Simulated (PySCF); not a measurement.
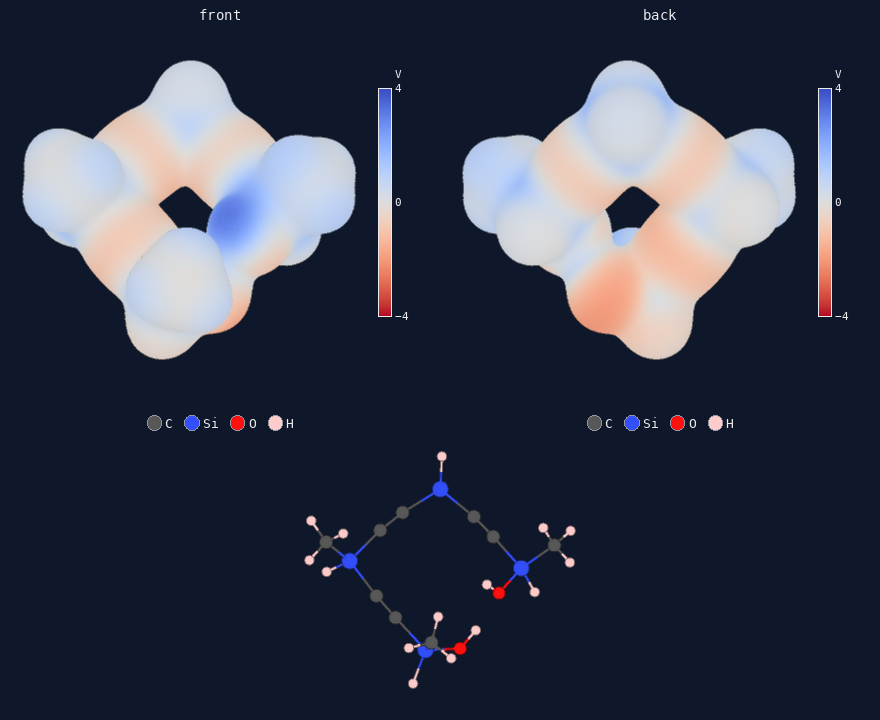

Figure. C9H16O2Si4. The electrostatic potential painted on the density surface at 0.002 e/bohr³, seen from the front and from behind; the colour scale runs from red (negative) to blue (positive). The bare structure is drawn below in the same view.

Geometry: GFN2-xTB.

Computed with PySCF 2.14.0, CAM-B3LYP/6-31G*, SCF density, gas phase, non-relativistic.

Input file:

```
{"job": {"xc": "CAM-B3LYP", "basis": "6-31G*", "kind": "nmr", "pop": true}, "charge": 0, "multiplicity": 1}
C      4.060912     2.508417     0.138494
Si     2.600716     1.822848     1.143466
O      1.162424     2.290411     0.496232
C      2.701941    -0.028432     1.122381
C      2.715136    -1.238135     1.076493
Si     2.530033    -3.080053     0.964347
C      0.731638    -3.237052     0.561564
C     -0.452540    -3.191575     0.312823
Si    -2.253887    -2.914424    -0.040050
C     -2.633826    -3.387416    -1.842610
C     -2.456373    -1.087261     0.195698
C     -2.510469     0.110625     0.363705
Si    -2.553544     1.956571     0.604607
C     -2.410289     2.702896    -1.143051
O     -1.379093     2.461404     1.598675
H      4.101255     2.080134    -0.860686
H      3.993447     3.587911     0.031363
H      5.006450     2.285855     0.622569
H      2.486497     2.377011     2.487395
H      0.935044     2.077042    -0.405495
H      2.844478    -3.709258     2.252373
H      3.362440    -3.604824    -0.127216
H     -3.086652    -3.676374     0.904735
H     -2.000323    -2.839938    -2.535412
H     -3.667214    -3.164483    -2.094398
H     -2.472326    -4.448226    -2.015174
H     -3.771118     2.366505     1.299952
H     -3.295828     2.491851    -1.734149
H     -1.558701     2.301615    -1.688436
H     -2.295309     3.782606    -1.100257
H     -0.446944     2.433236     1.353383
```

Launched as:

```sh
OMP_NUM_THREADS=1 python ens_run.py task.json out
```

### Describe the electrostatic potential map.

The most negative region (about −1.9 V) lies over O15, the most positive (about +2.9 V) over H20. O15 is a likely acceptor of a hydrogen bond.

### What dipole moment does the calculation give?

Its dipole moment is 4.24 D.

The CAM-B3LYP/6-31G* NMR shielding run behind this (31 atoms in its input) took 3.3 min of wall time on one thread of Arm Neoverse V1, with a peak memory of 1.8 GiB. The host was shared, so the time is rough.
